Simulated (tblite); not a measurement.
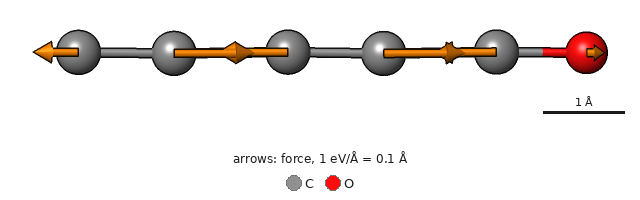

Starting geometry of C₅O with the computed forces as orange arrows. A ball-and-stick model, seen at a tilt.

All numbers below come from GFN2-xTB geometry optimisation, gas phase in tblite 0.8.0. 

> What follows when this structure is relaxed?

It isn't relaxed: the largest force vector, on a C atom, is 10.26 eV/Å. The final displacements follow the starting forces only in part (cosine between the two patterns 0.66). The largest move after the best rigid fit is that of a C atom, 0.11 Å. Largest moves by element: C 0.11 Å, O 0.06 Å. Near-neighbour distances that change, for instance: C–C 1.410 → 1.279 Å, C–C 1.425 → 1.294 Å, C–C 1.193 → 1.269 Å, C–O 1.125 → 1.155 Å. The energy falls by 26.5 kcal/mol in 12 geometry steps.

Cost: the GFN2-xTB geometry optimisation behind this (6 atoms in its input) needed 0.05 s of wall time on one thread of Arm Neoverse V1, with a peak memory of 0.18 GiB. The host was shared with other jobs.
